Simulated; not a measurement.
**Run report: SnSiH7ClO3, molecular dynamics (part 1 of 3)**

- system: SnSiH7ClO3
- method: RKS PBE/def2-SVP

It belongs to a series of runs on one base structure; here: dynamics from the highest image of the converged band. Figures and captions count atoms from 1; the log counts them from 0 in places.

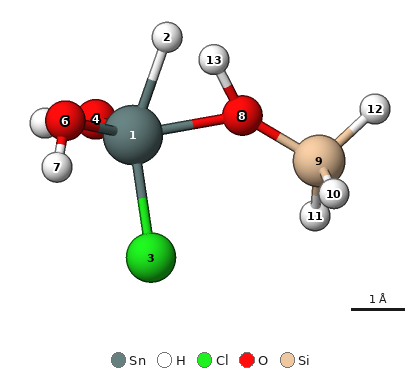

**Figure 1.** The starting structure (ball-and-stick view, seen at a tilt; atoms are numbered from 1 in the order of the input). Sticks mark near contacts. Bond lengths as drawn: Cl–Sn 2.40 Å, H–O 0.98 to 1.26 Å, H–Si 1.50 Å, H–Sn 2.02 Å, O–Si 1.71 Å and O–Sn 1.99 to 2.15 Å.

Input file:
```yaml
crystal:
  periodic: [false, false, false]
  atoms:
    - { symbol: Sn, position_ang: [-0.072771, 0.260023, 0.068026] }
    - { symbol: H, position_ang: [-0.929966, 0.600777, 1.865812] }
    - { symbol: Cl, position_ang: [1.866613, -0.459843, -1.144237] }
    - { symbol: O, position_ang: [-0.897559, 1.782599, -0.922411] }
    - { symbol: H, position_ang: [-1.524966, 1.416769, -1.578573] }
    - { symbol: O, position_ang: [-1.082056, -1.475479, 0.027902] }
    - { symbol: H, position_ang: [-0.535477, -2.083271, -0.51499] }
    - { symbol: O, position_ang: [1.116557, 1.243316, 1.564119] }
    - { symbol: Si, position_ang: [2.765342, 1.543661, 1.914054] }
    - { symbol: H, position_ang: [3.491862, 0.264268, 2.215178] }
    - { symbol: H, position_ang: [3.396375, 2.236541, 0.744426] }
    - { symbol: H, position_ang: [2.783049, 2.43247, 3.124066] }
    - { symbol: H, position_ang: [-0.009604, 0.99137, 2.068429] }
basis:
  gaussian: { orbitals: def2-SVP }
hamiltonian:
  xc: pbe
md:
  timestep: 0.5
  n_steps: 200
  ensemble: nve
  temperature: 100.0
  initial_velocities: maxwell_boltzmann
  seed: 8893
```

Command:
```bash
dft run input.yaml --threads 4 --pin off --max-ram 5120MiB --backend cpu --events-out ev --progress --plain --runs-dir out
```

Output:
```
Engine: dft, aarch64-unknown-linux-gnu
Functional definition: PBE
  parameter kappa = 0.804
  parameter beta = 0.06672455060314922
  exchange = pbe_x(kappa = kappa, mu = beta*pi^2/3)
  correlation = pbe_c(beta = beta)
1517 factors; their error is unknown
mean field evaluation 1: about -32444.3424 eV, gradient 9.4e1 eV
mean field evaluation 2: about -32321.8965 eV, gradient 2.4e2 eV
mean field evaluation 4: about -32458.2673 eV, gradient 3.4e1 eV
mean field evaluation 8: about -32460.7424 eV, gradient 5.2e-1 eV
mean field evaluation 16: about -32460.6803 eV, gradient 2.2e-3 eV
mean field -32460.68033330 eV, -1192.9079996095 hartree, gradient 2.4e-5 eV, S^2 0.000000; 0 other end points of the search recorded, 0 dependent functions left out
the calculation of the forces begins
reference -32460.68038002 eV, -1192.9080013262 hartree; 42, 42 occupied and 97, 97 virtual orbitals, 1517 factors
md step     0: t =     0.00 fs  T =   100.0 K  F+E_penalty+E_count = -32460.68033330 eV  E_kin = 0.142186 eV  conserved = -32460.53814730 eV  (30 SCF iters)
these checks for a lower state are left out or cut short: starts, cluster_reference, orbital_swaps, neighbouring_geometries, increment
1517 factors; their error is unknown
mean field -32460.67848551 eV, -1192.9079317045 hartree, gradient 6.5e-6 eV, S^2 0.000000; 0 other end points of the search recorded, 0 dependent functions left out
the calculation of the forces begins
reference -32460.67853227 eV, -1192.9079334228 hartree; 42, 42 occupied and 97, 97 virtual orbitals, 1517 factors
md step     1: t =     0.50 fs  T =    98.7 K  F+E_penalty+E_count = -32460.67848551 eV  E_kin = 0.140372 eV  conserved = -32460.53811310 eV  (34 SCF iters)
[... from here on the SCF iterations and repeated set-up lines of each step are left out, up to the last step ...]
md step     2: t =     1.00 fs  T =    95.1 K  F+E_penalty+E_count = -32460.67320898 eV  E_kin = 0.135168 eV  conserved = -32460.53804123 eV  (34 SCF iters)
md step     3: t =     1.50 fs  T =    89.8 K  F+E_penalty+E_count = -32460.66559723 eV  E_kin = 0.127645 eV  conserved = -32460.53795242 eV  (34 SCF iters)
md step     4: t =     2.00 fs  T =    83.8 K  F+E_penalty+E_count = -32460.65702133 eV  E_kin = 0.119153 eV  conserved = -32460.53786873 eV  (34 SCF iters)
md step     5: t =     2.50 fs  T =    78.1 K  F+E_penalty+E_count = -32460.64878371 eV  E_kin = 0.110977 eV  conserved = -32460.53780716 eV  (34 SCF iters)
md step     6: t =     3.00 fs  T =    73.2 K  F+E_penalty+E_count = -32460.64185597 eV  E_kin = 0.104083 eV  conserved = -32460.53777335 eV  (34 SCF iters)
md step     7: t =     3.50 fs  T =    69.6 K  F+E_penalty+E_count = -32460.63678342 eV  E_kin = 0.099021 eV  conserved = -32460.53776246 eV  (34 SCF iters)
md step     8: t =     4.00 fs  T =    67.5 K  F+E_penalty+E_count = -32460.63375100 eV  E_kin = 0.095986 eV  conserved = -32460.53776460 eV  (34 SCF iters)
md step     9: t =     4.50 fs  T =    66.8 K  F+E_penalty+E_count = -32460.63273183 eV  E_kin = 0.094960 eV  conserved = -32460.53777140 eV  (34 SCF iters)
md step    10: t =     5.00 fs  T =    67.4 K  F+E_penalty+E_count = -32460.63361675 eV  E_kin = 0.095836 eV  conserved = -32460.53778029 eV  (34 SCF iters)
md step    11: t =     5.50 fs  T =    69.2 K  F+E_penalty+E_count = -32460.63625682 eV  E_kin = 0.098462 eV  conserved = -32460.53779476 eV  (34 SCF iters)
md step    12: t =     6.00 fs  T =    72.2 K  F+E_penalty+E_count = -32460.64041321 eV  E_kin = 0.102592 eV  conserved = -32460.53782140 eV  (33 SCF iters)
md step    13: t =     6.50 fs  T =    75.8 K  F+E_penalty+E_count = -32460.64566189 eV  E_kin = 0.107797 eV  conserved = -32460.53786462 eV  (32 SCF iters)
md step    14: t =     7.00 fs  T =    79.8 K  F+E_penalty+E_count = -32460.65132842 eV  E_kin = 0.113405 eV  conserved = -32460.53792342 eV  (33 SCF iters)
md step    15: t =     7.50 fs  T =    83.4 K  F+E_penalty+E_count = -32460.65651383 eV  E_kin = 0.118526 eV  conserved = -32460.53798769 eV  (33 SCF iters)
md step    16: t =     8.00 fs  T =    85.9 K  F+E_penalty+E_count = -32460.66024909 eV  E_kin = 0.122209 eV  conserved = -32460.53804046 eV  (33 SCF iters)
md step    17: t =     8.50 fs  T =    87.0 K  F+E_penalty+E_count = -32460.66175850 eV  E_kin = 0.123695 eV  conserved = -32460.53806320 eV  (31 SCF iters)
md step    18: t =     9.00 fs  T =    86.3 K  F+E_penalty+E_count = -32460.66075928 eV  E_kin = 0.122719 eV  conserved = -32460.53803983 eV  (32 SCF iters)
md step    19: t =     9.50 fs  T =    84.2 K  F+E_penalty+E_count = -32460.65769822 eV  E_kin = 0.119732 eV  conserved = -32460.53796641 eV  (32 SCF iters)
md step    20: t =    10.00 fs  T =    81.5 K  F+E_penalty+E_count = -32460.65380349 eV  E_kin = 0.115948 eV  conserved = -32460.53785573 eV  (32 SCF iters)
md step    21: t =    10.50 fs  T =    79.6 K  F+E_penalty+E_count = -32460.65088115 eV  E_kin = 0.113145 eV  conserved = -32460.53773608 eV  (32 SCF iters)
md step    22: t =    11.00 fs  T =    79.6 K  F+E_penalty+E_count = -32460.65087511 eV  E_kin = 0.113232 eV  conserved = -32460.53764290 eV  (32 SCF iters)
md step    23: t =    11.50 fs  T =    82.8 K  F+E_penalty+E_count = -32460.65531861 eV  E_kin = 0.117711 eV  conserved = -32460.53760718 eV  (32 SCF iters)
md step    24: t =    12.00 fs  T =    89.5 K  F+E_penalty+E_count = -32460.66486924 eV  E_kin = 0.127227 eV  conserved = -32460.53764241 eV  (32 SCF iters)
md step    25: t =    12.50 fs  T =    99.4 K  F+E_penalty+E_count = -32460.67910897 eV  E_kin = 0.141369 eV  conserved = -32460.53774015 eV  (32 SCF iters)
md step    26: t =    13.00 fs  T =   111.7 K  F+E_penalty+E_count = -32460.69668135 eV  E_kin = 0.158808 eV  conserved = -32460.53787341 eV  (32 SCF iters)
md step    27: t =    13.50 fs  T =   125.0 K  F+E_penalty+E_count = -32460.71571107 eV  E_kin = 0.177705 eV  conserved = -32460.53800580 eV  (33 SCF iters)
md step    28: t =    14.00 fs  T =   138.0 K  F+E_penalty+E_count = -32460.73436359 eV  E_kin = 0.196262 eV  conserved = -32460.53810204 eV  (33 SCF iters)
md step    29: t =    14.50 fs  T =   150.0 K  F+E_penalty+E_count = -32460.75137939 eV  E_kin = 0.213243 eV  conserved = -32460.53813678 eV  (33 SCF iters)
md step    30: t =    15.00 fs  T =   160.6 K  F+E_penalty+E_count = -32460.76643714 eV  E_kin = 0.228334 eV  conserved = -32460.53810357 eV  (31 SCF iters)
md step    31: t =    15.50 fs  T =   170.3 K  F+E_penalty+E_count = -32460.78021589 eV  E_kin = 0.242194 eV  conserved = -32460.53802218 eV  (32 SCF iters)
md step    32: t =    16.00 fs  T =   180.1 K  F+E_penalty+E_count = -32460.79406348 eV  E_kin = 0.256125 eV  conserved = -32460.53793808 eV  (32 SCF iters)
md step    33: t =    16.50 fs  T =   190.9 K  F+E_penalty+E_count = -32460.80929941 eV  E_kin = 0.271395 eV  conserved = -32460.53790422 eV  (32 SCF iters)
md step    34: t =    17.00 fs  T =   202.9 K  F+E_penalty+E_count = -32460.82641737 eV  E_kin = 0.288462 eV  conserved = -32460.53795530 eV  (32 SCF iters)
md step    35: t =    17.50 fs  T =   215.6 K  F+E_penalty+E_count = -32460.84461667 eV  E_kin = 0.306538 eV  conserved = -32460.53807843 eV  (32 SCF iters)
md step    36: t =    18.00 fs  T =   227.7 K  F+E_penalty+E_count = -32460.86203141 eV  E_kin = 0.323814 eV  conserved = -32460.53821780 eV  (32 SCF iters)
md step    37: t =    18.50 fs  T =   237.9 K  F+E_penalty+E_count = -32460.87659121 eV  E_kin = 0.338285 eV  conserved = -32460.53830576 eV  (31 SCF iters)
md step    38: t =    19.00 fs  T =   245.3 K  F+E_penalty+E_count = -32460.88703672 eV  E_kin = 0.348734 eV  conserved = -32460.53830280 eV  (31 SCF iters)
md step    39: t =    19.50 fs  T =   249.9 K  F+E_penalty+E_count = -32460.89351641 eV  E_kin = 0.355302 eV  conserved = -32460.53821450 eV  (31 SCF iters)
md step    40: t =    20.00 fs  T =   252.8 K  F+E_penalty+E_count = -32460.89749922 eV  E_kin = 0.359416 eV  conserved = -32460.53808301 eV  (31 SCF iters)
md step    41: t =    20.50 fs  T =   255.4 K  F+E_penalty+E_count = -32460.90112853 eV  E_kin = 0.363166 eV  conserved = -32460.53796233 eV  (31 SCF iters)
md step    42: t =    21.00 fs  T =   259.2 K  F+E_penalty+E_count = -32460.90637419 eV  E_kin = 0.368476 eV  conserved = -32460.53789819 eV  (31 SCF iters)
md step    43: t =    21.50 fs  T =   264.7 K  F+E_penalty+E_count = -32460.91431267 eV  E_kin = 0.376397 eV  conserved = -32460.53791529 eV  (30 SCF iters)
md step    44: t =    22.00 fs  T =   272.0 K  F+E_penalty+E_count = -32460.92472616 eV  E_kin = 0.386710 eV  conserved = -32460.53801644 eV  (31 SCF iters)
md step    45: t =    22.50 fs  T =   279.8 K  F+E_penalty+E_count = -32460.93606144 eV  E_kin = 0.397880 eV  conserved = -32460.53818187 eV  (30 SCF iters)
md step    46: t =    23.00 fs  T =   286.5 K  F+E_penalty+E_count = -32460.94574892 eV  E_kin = 0.407378 eV  conserved = -32460.53837071 eV  (30 SCF iters)
md step    47: t =    23.50 fs  T =   290.0 K  F+E_penalty+E_count = -32460.95087589 eV  E_kin = 0.412356 eV  conserved = -32460.53851979 eV  (31 SCF iters)
md step    48: t =    24.00 fs  T =   288.8 K  F+E_penalty+E_count = -32460.94918855 eV  E_kin = 0.410631 eV  conserved = -32460.53855721 eV  (31 SCF iters)
md step    49: t =    24.50 fs  T =   282.6 K  F+E_penalty+E_count = -32460.94020629 eV  E_kin = 0.401775 eV  conserved = -32460.53843144 eV  (31 SCF iters)
md step    50: t =    25.00 fs  T =   272.7 K  F+E_penalty+E_count = -32460.92595619 eV  E_kin = 0.387797 eV  conserved = -32460.53815916 eV  (30 SCF iters)
md step    51: t =    25.50 fs  T =   262.2 K  F+E_penalty+E_count = -32460.91066104 eV  E_kin = 0.372815 eV  conserved = -32460.53784594 eV  (31 SCF iters)
md step    52: t =    26.00 fs  T =   254.2 K  F+E_penalty+E_count = -32460.89911600 eV  E_kin = 0.361475 eV  conserved = -32460.53764137 eV  (30 SCF iters)
md step    53: t =    26.50 fs  T =   250.9 K  F+E_penalty+E_count = -32460.89445225 eV  E_kin = 0.356813 eV  conserved = -32460.53763961 eV  (31 SCF iters)
md step    54: t =    27.00 fs  T =   252.4 K  F+E_penalty+E_count = -32460.89673871 eV  E_kin = 0.358929 eV  conserved = -32460.53780988 eV  (32 SCF iters)
md step    55: t =    27.50 fs  T =   257.0 K  F+E_penalty+E_count = -32460.90342072 eV  E_kin = 0.365394 eV  conserved = -32460.53802643 eV  (32 SCF iters)
md step    56: t =    28.00 fs  T =   262.3 K  F+E_penalty+E_count = -32460.91116881 eV  E_kin = 0.373002 eV  conserved = -32460.53816714 eV  (32 SCF iters)
md step    57: t =    28.50 fs  T =   266.9 K  F+E_penalty+E_count = -32460.91773300 eV  E_kin = 0.379550 eV  conserved = -32460.53818340 eV  (31 SCF iters)
md step    58: t =    29.00 fs  T =   270.5 K  F+E_penalty+E_count = -32460.92273780 eV  E_kin = 0.384636 eV  conserved = -32460.53810161 eV  (30 SCF iters)
md step    59: t =    29.50 fs  T =   273.8 K  F+E_penalty+E_count = -32460.92733969 eV  E_kin = 0.389357 eV  conserved = -32460.53798250 eV  (31 SCF iters)
md step    60: t =    30.00 fs  T =   278.1 K  F+E_penalty+E_count = -32460.93331830 eV  E_kin = 0.395436 eV  conserved = -32460.53788185 eV  (32 SCF iters)
md step    61: t =    30.50 fs  T =   284.4 K  F+E_penalty+E_count = -32460.94219347 eV  E_kin = 0.404359 eV  conserved = -32460.53783430 eV  (32 SCF iters)
md step    62: t =    31.00 fs  T =   293.1 K  F+E_penalty+E_count = -32460.95466260 eV  E_kin = 0.416810 eV  conserved = -32460.53785280 eV  (31 SCF iters)
md step    63: t =    31.50 fs  T =   304.2 K  F+E_penalty+E_count = -32460.97039965 eV  E_kin = 0.432472 eV  conserved = -32460.53792809 eV  (31 SCF iters)
md step    64: t =    32.00 fs  T =   316.6 K  F+E_penalty+E_count = -32460.98818936 eV  E_kin = 0.450154 eV  conserved = -32460.53803531 eV  (31 SCF iters)
md step    65: t =    32.50 fs  T =   329.3 K  F+E_penalty+E_count = -32461.00636023 eV  E_kin = 0.468232 eV  conserved = -32460.53812861 eV  (31 SCF iters)
md step    66: t =    33.00 fs  T =   341.4 K  F+E_penalty+E_count = -32461.02351970 eV  E_kin = 0.485368 eV  conserved = -32460.53815165 eV  (31 SCF iters)
md step    67: t =    33.50 fs  T =   352.6 K  F+E_penalty+E_count = -32461.03942505 eV  E_kin = 0.501362 eV  conserved = -32460.53806264 eV  (31 SCF iters)
md step    68: t =    34.00 fs  T =   364.1 K  F+E_penalty+E_count = -32461.05556750 eV  E_kin = 0.517691 eV  conserved = -32460.53787613 eV  (31 SCF iters)
md step    69: t =    34.50 fs  T =   377.8 K  F+E_penalty+E_count = -32461.07486597 eV  E_kin = 0.537180 eV  conserved = -32460.53768562 eV  (31 SCF iters)
md step    70: t =    35.00 fs  T =   395.7 K  F+E_penalty+E_count = -32461.10020114 eV  E_kin = 0.562576 eV  conserved = -32460.53762493 eV  (31 SCF iters)
md step    71: t =    35.50 fs  T =   418.2 K  F+E_penalty+E_count = -32461.13242967 eV  E_kin = 0.594661 eV  conserved = -32460.53776894 eV  (31 SCF iters)
md step    72: t =    36.00 fs  T =   443.9 K  F+E_penalty+E_count = -32461.16929172 eV  E_kin = 0.631223 eV  conserved = -32460.53806825 eV  (31 SCF iters)
md step    73: t =    36.50 fs  T =   469.7 K  F+E_penalty+E_count = -32461.20617090 eV  E_kin = 0.667790 eV  conserved = -32460.53838079 eV  (31 SCF iters)
md step    74: t =    37.00 fs  T =   492.1 K  F+E_penalty+E_count = -32461.23822553 eV  E_kin = 0.699651 eV  conserved = -32460.53857498 eV  (31 SCF iters)
md step    75: t =    37.50 fs  T =   509.0 K  F+E_penalty+E_count = -32461.26239512 eV  E_kin = 0.723790 eV  conserved = -32460.53860508 eV  (30 SCF iters)
md step    76: t =    38.00 fs  T =   520.2 K  F+E_penalty+E_count = -32461.27815766 eV  E_kin = 0.739650 eV  conserved = -32460.53850774 eV  (31 SCF iters)
md step    77: t =    38.50 fs  T =   526.5 K  F+E_penalty+E_count = -32461.28701736 eV  E_kin = 0.748662 eV  conserved = -32460.53835501 eV  (31 SCF iters)
md step    78: t =    39.00 fs  T =   529.7 K  F+E_penalty+E_count = -32461.29140540 eV  E_kin = 0.753194 eV  conserved = -32460.53821148 eV  (31 SCF iters)
md step    79: t =    39.50 fs  T =   531.4 K  F+E_penalty+E_count = -32461.29366319 eV  E_kin = 0.755551 eV  conserved = -32460.53811262 eV  (31 SCF iters)
md step    80: t =    40.00 fs  T =   532.7 K  F+E_penalty+E_count = -32461.29542774 eV  E_kin = 0.757356 eV  conserved = -32460.53807143 eV  (31 SCF iters)
md step    81: t =    40.50 fs  T =   534.0 K  F+E_penalty+E_count = -32461.29739662 eV  E_kin = 0.759312 eV  conserved = -32460.53808475 eV  (30 SCF iters)
md step    82: t =    41.00 fs  T =   535.4 K  F+E_penalty+E_count = -32461.29937224 eV  E_kin = 0.761235 eV  conserved = -32460.53813687 eV  (31 SCF iters)
md step    83: t =    41.50 fs  T =   536.2 K  F+E_penalty+E_count = -32461.30053619 eV  E_kin = 0.762339 eV  conserved = -32460.53819710 eV  (31 SCF iters)
md step    84: t =    42.00 fs  T =   535.7 K  F+E_penalty+E_count = -32461.29997690 eV  E_kin = 0.761759 eV  conserved = -32460.53821820 eV  (31 SCF iters)
md step    85: t =    42.50 fs  T =   534.0 K  F+E_penalty+E_count = -32461.29743180 eV  E_kin = 0.759276 eV  conserved = -32460.53815619 eV  (31 SCF iters)
md step    86: t =    43.00 fs  T =   531.6 K  F+E_penalty+E_count = -32461.29393133 eV  E_kin = 0.755922 eV  conserved = -32460.53800888 eV  (31 SCF iters)
md step    87: t =    43.50 fs  T =   530.2 K  F+E_penalty+E_count = -32461.29177475 eV  E_kin = 0.753930 eV  conserved = -32460.53784482 eV  (31 SCF iters)
md step    88: t =    44.00 fs  T =   531.5 K  F+E_penalty+E_count = -32461.29343971 eV  E_kin = 0.755659 eV  conserved = -32460.53778034 eV  (31 SCF iters)
md step    89: t =    44.50 fs  T =   535.9 K  F+E_penalty+E_count = -32461.29983375 eV  E_kin = 0.761941 eV  conserved = -32460.53789262 eV  (31 SCF iters)
md step    90: t =    45.00 fs  T =   542.3 K  F+E_penalty+E_count = -32461.30916692 eV  E_kin = 0.771024 eV  conserved = -32460.53814319 eV  (31 SCF iters)
md step    91: t =    45.50 fs  T =   548.0 K  F+E_penalty+E_count = -32461.31753395 eV  E_kin = 0.779137 eV  conserved = -32460.53839653 eV  (30 SCF iters)
md step    92: t =    46.00 fs  T =   550.3 K  F+E_penalty+E_count = -32461.32093345 eV  E_kin = 0.782414 eV  conserved = -32460.53851974 eV  (31 SCF iters)
md step    93: t =    46.50 fs  T =   547.8 K  F+E_penalty+E_count = -32461.31729483 eV  E_kin = 0.778830 eV  conserved = -32460.53846511 eV  (32 SCF iters)
md step    94: t =    47.00 fs  T =   540.8 K  F+E_penalty+E_count = -32461.30728086 eV  E_kin = 0.769007 eV  conserved = -32460.53827363 eV  (32 SCF iters)
md step    95: t =    47.50 fs  T =   531.5 K  F+E_penalty+E_count = -32461.29372719 eV  E_kin = 0.755698 eV  conserved = -32460.53802928 eV  (32 SCF iters)
md step    96: t =    48.00 fs  T =   522.3 K  F+E_penalty+E_count = -32461.28037816 eV  E_kin = 0.742567 eV  conserved = -32460.53781141 eV  (32 SCF iters)
md step    97: t =    48.50 fs  T =   515.5 K  F+E_penalty+E_count = -32461.27065194 eV  E_kin = 0.732983 eV  conserved = -32460.53766918 eV  (31 SCF iters)
md step    98: t =    49.00 fs  T =   512.9 K  F+E_penalty+E_count = -32461.26682563 eV  E_kin = 0.729203 eV  conserved = -32460.53762266 eV  (31 SCF iters)
md step    99: t =    49.50 fs  T =   514.8 K  F+E_penalty+E_count = -32461.26967916 eV  E_kin = 0.732010 eV  conserved = -32460.53766966 eV  (32 SCF iters)
md step   100: t =    50.00 fs  T =   521.0 K  F+E_penalty+E_count = -32461.27851457 eV  E_kin = 0.740724 eV  conserved = -32460.53779064 eV  (32 SCF iters)
md step   101: t =    50.50 fs  T =   530.0 K  F+E_penalty+E_count = -32461.29149182 eV  E_kin = 0.753548 eV  conserved = -32460.53794408 eV  (31 SCF iters)
md step   102: t =    51.00 fs  T =   540.3 K  F+E_penalty+E_count = -32461.30629852 eV  E_kin = 0.768229 eV  conserved = -32460.53807001 eV  (32 SCF iters)
md step   103: t =    51.50 fs  T =   550.7 K  F+E_penalty+E_count = -32461.32109425 eV  E_kin = 0.782988 eV  conserved = -32460.53810592 eV  (32 SCF iters)
md step   104: t =    52.00 fs  T =   560.8 K  F+E_penalty+E_count = -32461.33544114 eV  E_kin = 0.797415 eV  conserved = -32460.53802661 eV  (32 SCF iters)
md step   105: t =    52.50 fs  T =   571.6 K  F+E_penalty+E_count = -32461.35062556 eV  E_kin = 0.812743 eV  conserved = -32460.53788293 eV  (32 SCF iters)
```

Time and hardware: the PBE/def2-SVP dynamics run behind this (13 atoms in its input) took 6.5 min of wall time on 4 threads of Arm Neoverse V1, with a peak memory of 0.23 GiB. The host was shared, so the time is rough. The program was a development build.
